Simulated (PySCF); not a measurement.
C$_{7}$H$_{13}$FSSi

```tsv
atom	x (Å)	y (Å)	z (Å)
C	3.9180	0.9189	-0.6521
C	2.7190	0.4991	0.0330
C	1.7228	0.1413	0.6108
Si	0.1497	-0.3475	1.4354
F	0.3186	-1.8482	2.0157
C	-1.2370	-0.4282	0.1117
C	-1.0768	-1.6927	-0.7399
C	-2.6089	-0.4466	0.7875
C	-1.1608	0.7698	-0.8336
S	-1.1350	2.3893	0.0136
H	3.7884	1.9283	-1.0425
H	4.7629	0.9111	0.0357
H	4.1296	0.2432	-1.4804
H	-0.1688	0.4551	2.6041
H	-1.8552	-1.7428	-1.5015
H	-0.1084	-1.7060	-1.2380
H	-1.1513	-2.5799	-0.1157
H	-2.6807	-1.2724	1.4922
H	-2.7833	0.4835	1.3254
H	-3.3981	-0.5626	0.0443
H	-2.0415	0.8076	-1.4774
H	-0.2693	0.7241	-1.4583
H	0.1612	2.3827	0.3131
```

Geometry: GFN2-xTB.

Level of theory: PySCF 2.14.0, PBE0/pcSseg-1, SCF density, gas phase, non-relativistic.

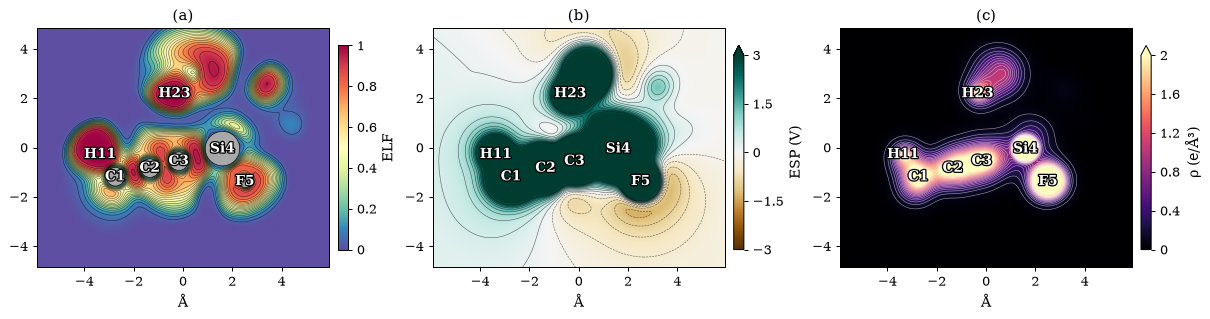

Figure 1. (a) ELF; (b) electrostatic potential; (c) total electron density on the plane of atoms C2, C1 and H11. Grey discs cover the atomic cores in the ELF map.

Interpret the plot.

Answer. The plane passes through C, Si, F and H nuclei. C–C (1.21 Å): ρ at the midpoint is about 2.7 e/Å³; the ELF peaks at about 0.85 between the atoms (a multiple bond). Si–F (1.62 Å): the density is about 1 e/Å³ at the midpoint; the ELF peaks at about 0.85 in the valence shell of F, 0.6 Å from its nucleus, and is about 0.45 at the midpoint. C–Si (1.84 Å): ρ is about 0.94 e/Å³ halfway; the ELF peaks at about 0.95 between the atoms: localised, covalent bonding. C–H (1.09 Å): the density is about 2 e/Å³ at the midpoint; the ELF climbs to about 1 towards the hydrogen, as it does in any bond to H; an ordinary covalent bond to hydrogen. The ELF also peaks beside F5 and S10, away from the bonds: lone-pair regions. In this plane, outside the dense part of the molecule, the potential is most negative (−1.4 V) near F5.

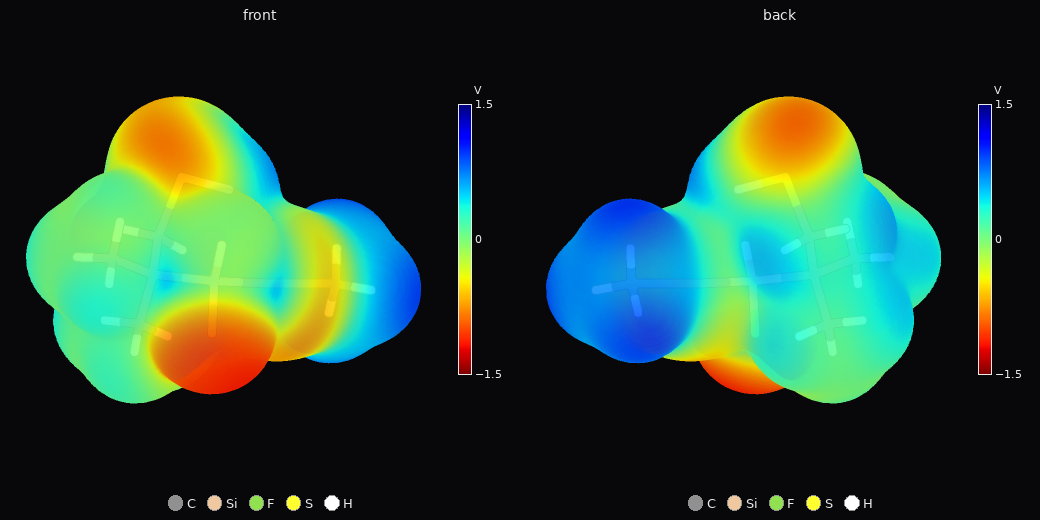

Figure 2. The molecular electrostatic potential painted on the density surface at 0.001 e/bohr³, seen from the front and from behind; red is negative and blue positive.

Describe the electrostatic potential map.

Answer. The most negative region (about −1.1 V) lies over F5, the most positive (about +1.0 V) over H11, H12 and H13.

What dipole moment does the calculation give?

Answer. Its dipole moment is 2.83 D.

Run time: the PBE0/pcSseg-1 NMR shielding run behind this (23 atoms in its input) took 2.5 min of wall time on one thread of Arm Neoverse N1, with a peak memory of 1.2 GiB. The host was shared, so the time is rough.
